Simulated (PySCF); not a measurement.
**CH7NPSi4 (SMILES N#C[Si]1[SiH2][SiH](P)[SiH2]1) (doublet): density, localisation and related maps**

```xyz
14

N     4.4438    1.0930    0.5368
C     3.3353    0.7895    0.6317
Si    1.5730    0.3017    0.9191
Si   -0.0882    1.6876   -0.0198
Si   -1.0239   -0.3200   -0.8939
P    -2.9678   -0.9645    0.0068
Si    0.7480   -1.6690   -0.0802
H     0.2004    2.7359   -1.0052
H    -0.8764    2.3873    1.0078
H    -1.3043   -0.3735   -2.3386
H    -3.5045    0.3034    0.0793
H    -2.5135   -0.8974    1.3084
H     0.4446   -2.6990    0.9226
H     1.5329   -2.3754   -1.0968
```

Geometry: GFN2-xTB.

All numbers below come from PySCF 2.14.0, density-fitted response routines, UKS B3LYP, pcH-1 on C H N P Si, non-relativistic, mean-field spin-orbit, GIAO.

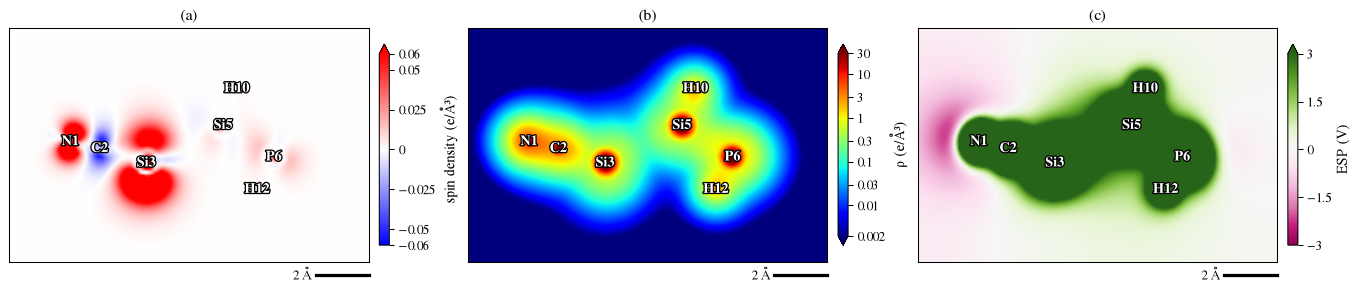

Figure 1. (a) spin density; (b) total electron density; (c) molecular electrostatic potential on the plane of atoms Si5, P6 and H12.

Read the bonding off the picture.

Atoms in the plane: N, C, Si, P and H.
C–N (1.15 Å): ρ at the midpoint is about 3.6 e/Å³.
C–Si (1.85 Å): ρ at the midpoint is about 0.89 e/Å³.
Si–P (2.24 Å): ρ at the midpoint is about 0.74 e/Å³.
P–H (1.38 Å): ρ at the midpoint is about 1.1 e/Å³.
Si–H (1.47 Å): the density is about 0.79 e/Å³ at the midpoint.
The unpaired spin (1 electron) lies mostly on Si3 (about 0.6), N1 (about 0.1), Si7 (about 0.1) and Si4 (about 0.1), in electrons by Hirshfeld's partition.
In this plane, outside the dense part of the molecule, the potential is most negative (−2.2 V) near N1.

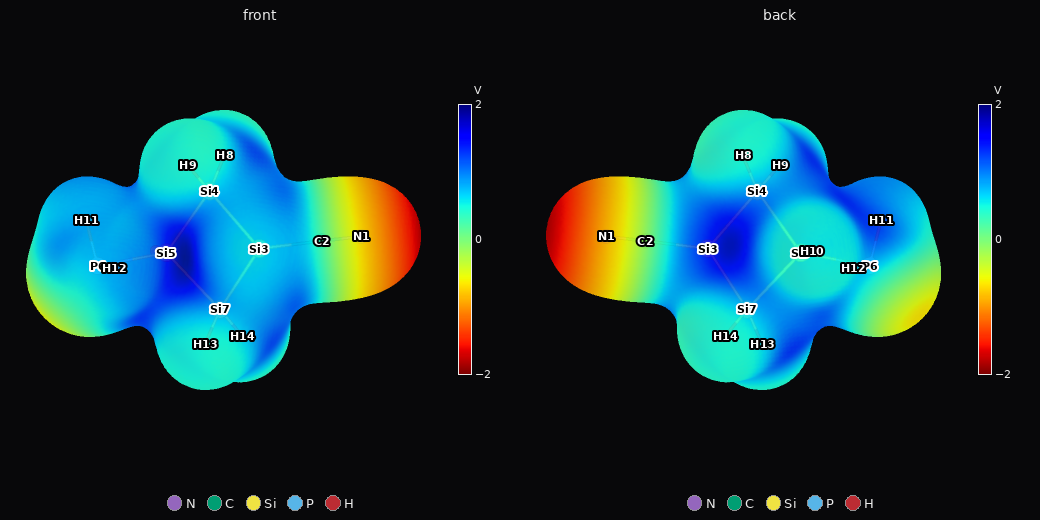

Figure 2. The molecular electrostatic potential painted on the density surface at 0.002 e/bohr³, seen from the front and from behind; red is negative and blue positive.

Which sites attract a positive test charge, and which a negative one?

A positive charge is drawn to the negative regions and a negative charge to the positive ones. The most negative region (about −1.8 V) lies over N1, the most positive (about +1.8 V) over Si3, Si4, Si5 and Si7. N1 is a likely acceptor of a hydrogen bond.

Timing: the PySCF run behind this (14 atoms in its input) took 2.8 min of wall time on one thread of Arm Neoverse V1, with a peak memory of 1 GiB. The host was shared with other jobs.
